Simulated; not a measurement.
# C2H7FN with multiplicity 2: reaction (H-abstraction), part 3 of 4

Aim: the minimum-energy path and barrier of the reaction (H-abstraction). The ends are relaxed first, then joined by a nudged elastic band. Meant to form: H1–C4; to break: N2–H1. The start is a guess near the saddle point, from which both ends are pulled out.

UKS PBE0/def2-SVP. Earlier steps stand in the parts before.

**9. Nudged elastic band**

crystal.atoms is end A as relaxed above, and neb.final_atoms is end B, turned to lie on A. With 9 inner images the band has 11 in all. The start path is listed, through a guess of the saddle.

The input, input.yaml:

```yaml
crystal:
  periodic: [false, false, false]
  atoms:
    - { symbol: H, position_ang: [1.105185, 1.046254, -0.483831] }
    - { symbol: "N", position_ang: [1.400838, 0.107631, -0.224127] }
    - { symbol: C, position_ang: [1.158477, -0.134374, 1.179924] }
    - { symbol: C, position_ang: [-1.921335, 0.177653, -1.122445] }
    - { symbol: F, position_ang: [-1.322284, -0.966436, -1.438176] }
    - { symbol: H, position_ang: [0.848263, -0.527129, -0.795633] }
    - { symbol: H, position_ang: [1.496862, -1.147951, 1.44877] }
    - { symbol: H, position_ang: [1.751959, 0.563995, 1.791823] }
    - { symbol: H, position_ang: [0.103313, -0.047616, 1.521287] }
    - { symbol: H, position_ang: [-2.698057, 0.502717, -1.820243] }
    - { symbol: H, position_ang: [-1.92322, 0.425358, -0.057349] }
magnetization:
  spin_polarized: true
  initial_magnetization: 1
basis:
  gaussian: { orbitals: def2-SVP }
hamiltonian:
  xc: pbe0
neb:
  order_check: false
  images: 9
  f_tol: 0.05
  max_iterations: 50
  final_atoms:
    - { symbol: H, position_ang: [-0.67709538, 1.10398697, -1.03785591] }
    - { symbol: "N", position_ang: [1.46614166, 0.07071345, -0.13970199] }
    - { symbol: C, position_ang: [1.36815745, -0.30685762, 1.23170424] }
    - { symbol: C, position_ang: [-1.59928838, 0.50287812, -1.07183989] }
    - { symbol: F, position_ang: [-1.32545642, -0.76592077, -0.62161863] }
    - { symbol: H, position_ang: [1.10278903, -0.72912971, -0.67707285] }
    - { symbol: H, position_ang: [1.98424892, -1.20263368, 1.4582241] }
    - { symbol: H, position_ang: [1.69201456, 0.5055691, 1.90145764] }
    - { symbol: H, position_ang: [0.32943186, -0.5940792, 1.49410534] }
    - { symbol: H, position_ang: [-1.97308033, 0.45261372, -2.10711063] }
    - { symbol: H, position_ang: [-2.36786197, 0.96296162, -0.4302914] }
  initial_path:
    images:
      - { positions_ang: [[1.105185, 1.046254, -0.483831], [1.400838, 0.107631, -0.224127], [1.158477, -0.134374, 1.179924], [-1.921335, 0.177653, -1.122445], [-1.322284, -0.966436, -1.438176], [0.848263, -0.527129, -0.795633], [1.496862, -1.147951, 1.44877], [1.751959, 0.563995, 1.791823], [0.103313, -0.047616, 1.521287], [-2.698057, 0.502717, -1.820243], [-1.92322, 0.425358, -0.057349]] }
      - { positions_ang: [[0.84800664, 0.89332231, -0.51004189], [1.34045089, 0.10068682, -0.23239794], [1.1629852, -0.13598292, 1.17256411], [-1.84342704, 0.21279431, -1.08718476], [-1.44645644, -0.95648199, -1.3867347], [0.94689691, -0.57812869, -0.78933277], [1.64390831, -0.97905064, 1.44084496], [1.56754374, 0.60132119, 1.76561891], [0.20691956, -0.24140066, 1.5180812], [-2.47655048, 0.59031002, -1.82737633], [-1.95027629, 0.49271225, -0.06404078]] }
      - { positions_ang: [[0.59082828, 0.74039061, -0.53625278], [1.28006379, 0.09374264, -0.24066889], [1.1674934, -0.13759184, 1.16520423], [-1.76551908, 0.24793561, -1.05192451], [-1.57062887, -0.94652797, -1.3352934], [1.04553082, -0.62912837, -0.78303255], [1.79095461, -0.81015028, 1.43291992], [1.38312848, 0.63864738, 1.73941483], [0.31052611, -0.43518532, 1.51487539], [-2.25504395, 0.67790304, -1.83450966], [-1.97733258, 0.5600665, -0.07073257]] }
      - { positions_ang: [[0.33364993, 0.58745892, -0.56246367], [1.21967668, 0.08679846, -0.24893983], [1.17200159, -0.13920076, 1.15784434], [-1.68761112, 0.28307692, -1.01666427], [-1.69480131, -0.93657396, -1.2838521], [1.14416472, -0.68012806, -0.77673232], [1.93800092, -0.64124992, 1.42499487], [1.19871321, 0.67597357, 1.71321074], [0.41413267, -0.62896998, 1.51166959], [-2.03353743, 0.76549606, -1.84164299], [-2.00438886, 0.62742075, -0.07742435]] }
      - { positions_ang: [[0.07647157, 0.43452722, -0.58867456], [1.15928958, 0.07985427, -0.25721078], [1.17650979, -0.14080968, 1.15048446], [-1.60970316, 0.31821823, -0.98140403], [-1.81897374, -0.92661994, -1.2324108], [1.24279863, -0.73112775, -0.7704321], [2.08504722, -0.47234956, 1.41706983], [1.01429795, 0.71329977, 1.68700665], [0.51773922, -0.82275464, 1.50846378], [-1.81203091, 0.85308907, -1.84877631], [-2.03144515, 0.69477501, -0.08411614]] }
      - { positions_ang: [[-0.18070679, 0.28159553, -0.61488546], [1.09890247, 0.07291009, -0.26548172], [1.18101799, -0.1424186, 1.14312457], [-1.5317952, 0.35335954, -0.94614378], [-1.94314618, -0.91666593, -1.1809695], [1.34143254, -0.78212743, -0.76413187], [2.23209353, -0.3034492, 1.40914479], [0.82988269, 0.75062596, 1.66080256], [0.62134578, -1.0165393, 1.50525798], [-1.59052439, 0.94068209, -1.85590964], [-2.05850144, 0.76212926, -0.09080792]] }
      - { positions_ang: [[-0.27998451, 0.44607381, -0.69947955], [1.17235031, 0.07247076, -0.24032577], [1.21844588, -0.17530641, 1.16084051], [-1.54529384, 0.38326325, -0.97128301], [-1.81960823, -0.8865169, -1.06909933], [1.29370384, -0.77152789, -0.74672007], [2.18252461, -0.48328609, 1.41896065], [1.00230906, 0.70161459, 1.70893358], [0.56296299, -0.93204728, 1.50302745], [-1.66703558, 0.84306842, -1.90614984], [-2.12037355, 0.80229573, -0.15870462]] }
      - { positions_ang: [[-0.37926223, 0.6105521, -0.78407364], [1.24579815, 0.07203144, -0.21516983], [1.25587377, -0.20819421, 1.17855644], [-1.55879247, 0.41316697, -0.99642223], [-1.69607027, -0.85636786, -0.95722915], [1.24597514, -0.76092834, -0.72930826], [2.13295568, -0.66312299, 1.42877651], [1.17473544, 0.65260321, 1.75706459], [0.50458021, -0.84755526, 1.50079692], [-1.74354677, 0.74545474, -1.95639004], [-2.18224565, 0.8424622, -0.22660131]] }
      - { positions_ang: [[-0.47853995, 0.77503039, -0.86866773], [1.31924599, 0.07159211, -0.19001388], [1.29330166, -0.24108201, 1.19627237], [-1.57229111, 0.44307069, -1.02156145], [-1.57253232, -0.82621883, -0.84535898], [1.19824644, -0.7503288, -0.71189646], [2.08338676, -0.84295989, 1.43859238], [1.34716181, 0.60359184, 1.80519561], [0.44619743, -0.76306324, 1.49856639], [-1.82005795, 0.64784107, -2.00663024], [-2.24411776, 0.88262867, -0.29449801]] }
      - { positions_ang: [[-0.57781767, 0.93950868, -0.95326182], [1.39269382, 0.07115278, -0.16485794], [1.33072956, -0.27396981, 1.2139883], [-1.58578974, 0.4729744, -1.04670067], [-1.44899437, -0.7960698, -0.73348881], [1.15051773, -0.73972925, -0.69448465], [2.03381784, -1.02279679, 1.44840824], [1.51958818, 0.55458047, 1.85332662], [0.38781464, -0.67857122, 1.49633586], [-1.89656914, 0.5502274, -2.05687044], [-2.30598986, 0.92279515, -0.36239471]] }
      - { positions_ang: [[-0.67709538, 1.10398697, -1.03785591], [1.46614166, 0.07071345, -0.13970199], [1.36815745, -0.30685762, 1.23170424], [-1.59928838, 0.50287812, -1.07183989], [-1.32545642, -0.76592077, -0.62161863], [1.10278903, -0.72912971, -0.67707285], [1.98424892, -1.20263368, 1.4582241], [1.69201456, 0.5055691, 1.90145764], [0.32943186, -0.5940792, 1.49410534], [-1.97308033, 0.45261372, -2.10711063], [-2.36786197, 0.96296162, -0.4302914]] }
```

Run with:

```console
$ dft run input.yaml --threads 2 --pin off --max-ram 3072MiB --backend cpu --events-out ev --progress --plain --runs-dir out
```

The program printed, shortened:

```text
Warning: RAYON_NUM_THREADS=2 ignored (pool sized by the plan → 2); use --threads N
[...]
Functional definition: PBE0
[...]
1019 factors; integrals over basis functions are off by at most 3.3e-4 eV
[...]
mean field -6380.75720314 eV, -234.4885021830 hartree, gradient 6.3e-5 eV, S^2 0.753771; 0 other end points of the search recorded, 0 dependent functions left out
[...]
reference -6380.75722811 eV, -234.4885031004 hartree; 18, 17 occupied and 73, 74 virtual orbitals, 1019 factors
[...]
reference -6379.96136731 eV, -234.4592557557 hartree; 18, 17 occupied and 73, 74 virtual orbitals, 1019 factors
1019 factors; integrals over basis functions are off by at most 4.5e-4 eV
[...]
mean field -6378.80403377 eV, -234.4167245324 hartree, gradient 6.0e-5 eV, S^2 0.752960; 0 other end points of the search recorded, 0 dependent functions left out
[...]
reference -6378.80405778 eV, -234.4167254149 hartree; 18, 17 occupied and 73, 74 virtual orbitals, 1019 factors
```

**10. More of the same log: band between the two ends**

The log, continued, shortened:

```text
1019 factors; integrals over basis functions are off by at most 4.5e-4 eV
mean field -6378.70295057 eV, -234.4130097934 hartree, gradient 3.2e-5 eV, S^2 0.753203; 0 other end points of the search recorded, 0 dependent functions left out
[...]
reference -6378.70297431 eV, -234.4130106658 hartree; 18, 17 occupied and 73, 74 virtual orbitals, 1019 factors
1019 factors; integrals over basis functions are off by at most 8.6e-4 eV
[...]
Atom 7 at     0.675173     0.409198     1.816210 Å, force     0.002716    -0.000173     0.001424 eV/Å
Atom 8 at     0.446482    -1.192598     1.065388 Å, force    -0.004236    -0.001024    -0.003219 eV/Å
Atom 9 at    -1.488849     0.222947    -1.948053 Å, force    -0.003680    -0.005497     0.002316 eV/Å
Atom 10 at    -1.945202     1.190344    -0.444990 Å, force    -0.004437    -0.004027     0.001268 eV/Å
Dipole moment:     0.008772    -0.053747    -0.113025 e Å
this run last wrote the band of iteration 16 to <dir>
```

It took 11 min on 2 threads of Arm Neoverse N1, shared host; peak memory 0.27 GiB.

**11. What the band shows**

The 9 inner images lie between the fixed ends 0 and 10. Energy is taken from image 0, and the path length is the program's own coordinate along the band.

```tsv
image	path (Å)	energy (eV)	H1–C4 (Å)	N2–H1 (Å)	band force (eV/Å)
0	0.000	0.0000	3.21	1.02	-
1	0.765	0.0035	2.98	1.02	0.004
2	1.531	0.0104	2.75	1.02	0.004
3	2.297	0.0163	2.59	1.02	0.004
4	3.062	0.0423	2.20	1.02	0.006
5*	3.828	0.4613	1.35	1.25	0.016
6	4.387	0.0197	1.11	1.84	0.012
7	4.945	-0.0886	1.10	2.18	0.031
8	5.504	-0.1055	1.10	2.40	0.021
9	6.063	-0.1080	1.10	2.46	0.006
10	6.622	-0.1122	1.10	2.54	-
```

The star marks the climbing image.

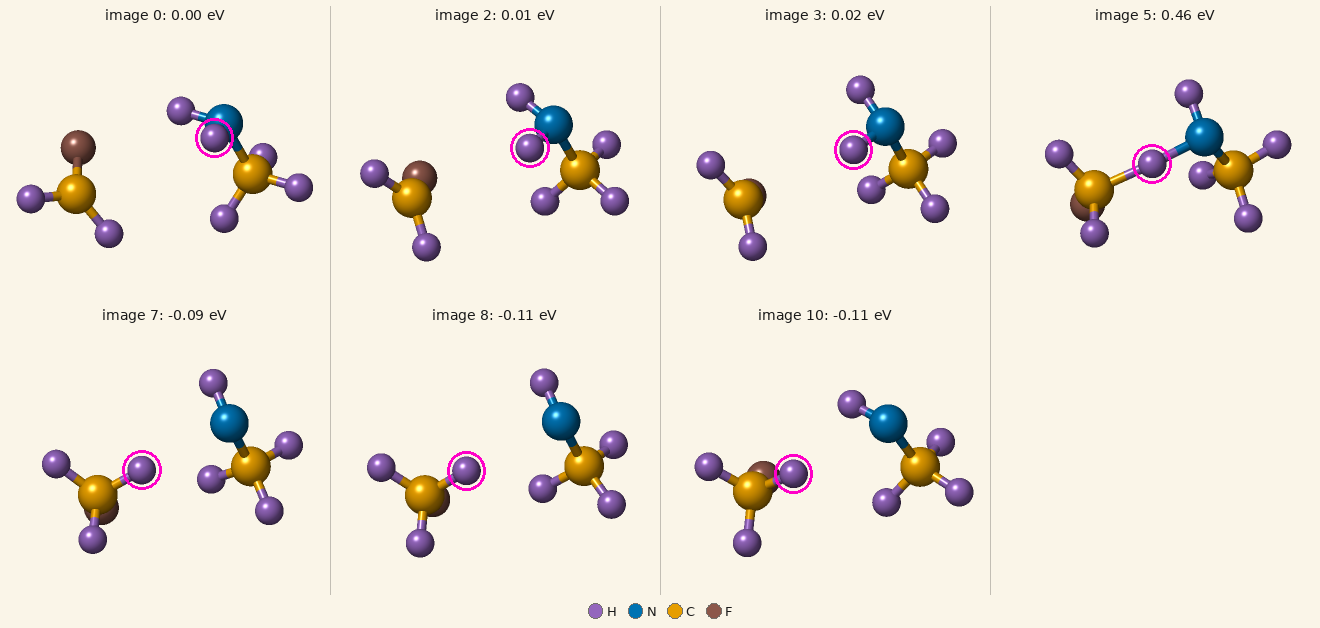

Snapshots along the band, viewed from a chosen angle. Ringed: H1. Sticks join atoms closer than a bonding distance in each image.

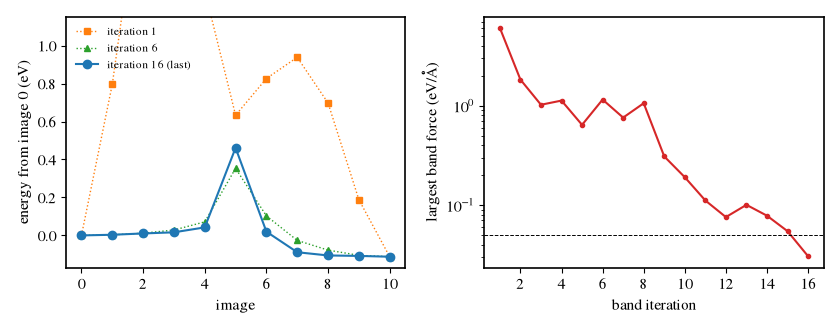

Left: energy of each image for early iterations and the last one (lines only join the points; early values far above the last band run off the scale). Right: the largest band force by iteration, with the threshold dashed.

The top of the band by iteration:

```tsv
iteration	highest image above image 0 (eV)	largest band force (eV/Å)
1	2.0543	6.047
3	0.6129	1.021
5	0.3545	0.641
7	0.4927	0.758
9	0.4959	0.308
11	0.4854	0.111
13	0.4678	0.101
15	0.4621	0.055
16	0.4613	0.031
```

The band as a trajectory file:

```xyz
11
image=0 dE=0.0000
H     1.105    1.046   -0.484
N     1.401    0.108   -0.224
C     1.158   -0.134    1.180
C    -1.921    0.178   -1.122
F    -1.322   -0.966   -1.438
H     0.848   -0.527   -0.796
H     1.497   -1.148    1.449
H     1.752    0.564    1.792
H     0.103   -0.048    1.521
H    -2.698    0.503   -1.820
H    -1.923    0.425   -0.057
11
image=1 dE=0.0035
H     0.926    1.042   -0.483
N     1.394    0.169   -0.250
C     1.154   -0.179    1.133
C    -1.884    0.216   -1.054
F    -1.394   -1.018   -1.044
H     0.979   -0.532   -0.860
H     1.690   -1.108    1.383
H     1.562    0.603    1.794
H     0.092   -0.333    1.420
H    -2.412    0.500   -1.968
H    -2.104    0.639   -0.071
11
image=2 dE=0.0104
H     0.728    0.972   -0.489
N     1.384    0.229   -0.253
C     1.166   -0.219    1.107
C    -1.878    0.263   -1.007
F    -1.554   -0.993   -0.729
H     1.177   -0.526   -0.903
H     1.895   -1.004    1.363
H     1.345    0.612    1.808
H     0.157   -0.627    1.323
H    -2.136    0.457   -2.052
H    -2.283    0.838   -0.171
11
image=3 dE=0.0163
H     0.598    0.885   -0.511
N     1.391    0.310   -0.230
C     1.155   -0.261    1.080
C    -1.877    0.285   -0.967
F    -1.807   -0.934   -0.450
H     1.452   -0.429   -0.928
H     2.014   -0.885    1.376
H     1.082    0.543    1.830
H     0.243   -0.885    1.174
H    -1.926    0.328   -2.058
H    -2.323    1.044   -0.318
11
image=4 dE=0.0423
H     0.353    0.742   -0.519
N     1.257    0.370   -0.219
C     1.112   -0.300    1.056
C    -1.763    0.310   -0.940
F    -1.890   -0.817   -0.254
H     1.524   -0.301   -0.938
H     2.090   -0.678    1.394
H     0.777    0.422    1.819
H     0.399   -1.149    1.077
H    -1.704    0.196   -2.026
H    -2.156    1.206   -0.451
11
image=5 dE=0.4613
H    -0.112    0.556   -0.578
N     1.079    0.407   -0.240
C     1.056   -0.269    1.036
C    -1.411    0.318   -0.854
F    -1.770   -0.824   -0.228
H     1.384   -0.270   -0.949
H     2.086   -0.548    1.324
H     0.675    0.409    1.816
H     0.446   -1.193    1.065
H    -1.489    0.223   -1.948
H    -1.945    1.190   -0.445
11
image=6 dE=0.0197
H    -0.388    0.651   -0.718
N     1.355    0.334   -0.203
C     1.140   -0.290    1.065
C    -1.457    0.394   -0.878
F    -1.763   -0.751   -0.187
H     1.504   -0.417   -0.892
H     2.104   -0.690    1.438
H     0.774    0.439    1.805
H     0.432   -1.141    1.036
H    -1.630    0.239   -1.955
H    -2.070    1.232   -0.511
11
image=7 dE=-0.0886
H    -0.515    0.771   -0.851
N     1.496    0.237   -0.197
C     1.224   -0.312    1.092
C    -1.571    0.457   -0.917
F    -1.751   -0.683   -0.172
H     1.742   -0.554   -0.810
H     2.085   -0.882    1.496
H     0.960    0.476    1.814
H     0.376   -1.025    1.044
H    -1.829    0.255   -1.969
H    -2.217    1.261   -0.530
11
image=8 dE=-0.1055
H    -0.601    0.895   -0.964
N     1.547    0.171   -0.182
C     1.281   -0.311    1.134
C    -1.622    0.478   -0.962
F    -1.624   -0.714   -0.281
H     1.754   -0.653   -0.764
H     2.002   -1.072    1.493
H     1.244    0.516    1.860
H     0.285   -0.803    1.139
H    -1.954    0.309   -1.999
H    -2.312    1.185   -0.474
11
image=9 dE=-0.1080
H    -0.634    1.019   -1.006
N     1.495    0.115   -0.169
C     1.316   -0.303    1.183
C    -1.603    0.495   -1.012
F    -1.441   -0.753   -0.463
H     1.429   -0.737   -0.745
H     2.015   -1.111    1.482
H     1.434    0.538    1.884
H     0.298   -0.725    1.314
H    -1.968    0.396   -2.047
H    -2.340    1.066   -0.422
11
image=10 dE=-0.1122
H    -0.677    1.104   -1.038
N     1.466    0.071   -0.140
C     1.368   -0.307    1.232
C    -1.599    0.503   -1.072
F    -1.325   -0.766   -0.622
H     1.103   -0.729   -0.677
H     1.984   -1.203    1.458
H     1.692    0.506    1.901
H     0.329   -0.594    1.494
H    -1.973    0.453   -2.107
H    -2.368    0.963   -0.430
```

**12. Vibrations at the top**

The geometry is the highest inner image of the first converged band.

The input, input.yaml:

```yaml
crystal:
  periodic: [false, false, false]
  atoms:
    - { symbol: H, position_ang: [-0.111693, 0.556111, -0.57829] }
    - { symbol: "N", position_ang: [1.078854, 0.407132, -0.240265] }
    - { symbol: C, position_ang: [1.056314, -0.26896, 1.036474] }
    - { symbol: C, position_ang: [-1.410826, 0.318469, -0.853866] }
    - { symbol: F, position_ang: [-1.770195, -0.824048, -0.228237] }
    - { symbol: H, position_ang: [1.383963, -0.270287, -0.948609] }
    - { symbol: H, position_ang: [2.08598, -0.548205, 1.324237] }
    - { symbol: H, position_ang: [0.675173, 0.409198, 1.81621] }
    - { symbol: H, position_ang: [0.446482, -1.192598, 1.065388] }
    - { symbol: H, position_ang: [-1.488849, 0.222947, -1.948053] }
    - { symbol: H, position_ang: [-1.945202, 1.190344, -0.44499] }
magnetization:
  spin_polarized: true
  initial_magnetization: 1
basis:
  gaussian: { orbitals: def2-SVP }
hamiltonian:
  xc: pbe0
phonons: {}
```

Run with:

```console
$ dft run input.yaml --threads 2 --pin off --max-ram 3072MiB --backend cpu --events-out ev --progress --plain --runs-dir out
```

The program printed, shortened:

```text
Warning: RAYON_NUM_THREADS=2 ignored (pool sized by the plan → 2); use --threads N
[...]
[... 1 set-up line as earlier in the session ...]
[...]
1021 factors; integrals over basis functions are off by at most 3.8e-4 eV
[...]
mean field -6380.29589506 eV, -234.4715494236 hartree, gradient 1.0e-5 eV, S^2 0.758323; 0 other end points of the search recorded, 0 dependent functions left out
[...]
reference -6380.29591878 eV, -234.4715502953 hartree; 18, 17 occupied and 73, 74 virtual orbitals, 1021 factors
[...]
1021 factors; integrals over basis functions are off by at most 3.8e-4 eV
[...]
WARN: phonons: modes at or below zero, which the zero-point energy, F, S and C_V leave out: 1, the lowest at -1671.04 cm⁻¹. A minimum has none, and a first-order saddle one
[...]
Atom 8 at     0.446482    -1.192598     1.065388 Å, force    -0.004159    -0.001015    -0.003165 eV/Å
Atom 9 at    -1.488849     0.222947    -1.948053 Å, force    -0.003693    -0.005525     0.002313 eV/Å
Atom 10 at    -1.945202     1.190344    -0.444990 Å, force    -0.004478    -0.004088     0.001291 eV/Å
Dipole moment:     0.008771    -0.053747    -0.113026 e Å
Vibrations: -1671.04 58.77 127.73 158.55 264.11 440.44 572.75 798.86 1008.38 1066.97 1098.62 1132.32 1160.18 1210.74 1317.01 1415.93 1444.68 1452.45 1478.79 1490.33 1528.56 3005.13 3070.23 3083.86 3130.89 3183.40 3478.63 cm⁻¹, zero-point energy 2.366752 eV
```

Run time: 3.2 min. Hardware: 2 threads of Arm Neoverse N1, shared host; peak memory 0.27 GiB.

Of 27 modes, 1 is imaginary by more than 30 cm⁻¹ (1671i cm⁻¹).

[end of part 3 of 4]
